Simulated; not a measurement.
The plutonium ion Pu⁶¹⁺; electrons: [Ar] 3d10 4s2 4p3 (high spin). Computed with the in-house radial solver: non-relativistic Kohn-Sham, PBE, spin-polarised, spherical densities, point nucleus.

```
Z 94
configuration [Ar] 3d10 4s2 4p3
relativity non-relativistic
functional pbe,pbe
spin polarised
nucleus point
```

Wanted: the radial spin density.

The curve integrates to 3 unpaired electrons, held by 4p (+3). Its largest value, 14.3 electrons/bohr, lies near r = 0.31 bohr. Regions of the opposite sign are negligible. At the nucleus the spin density is −10.8 bohr⁻³.

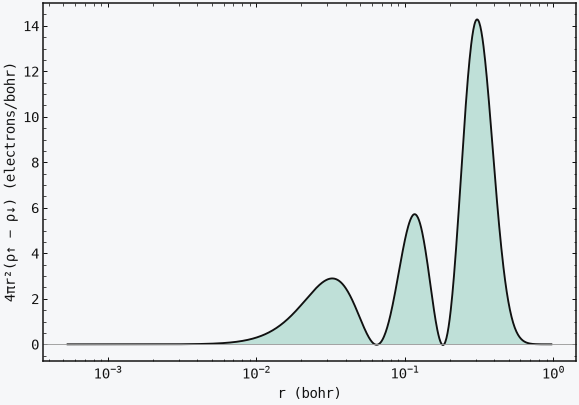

The run behind this needed 0.15 s of wall time on one thread (processor not recorded).
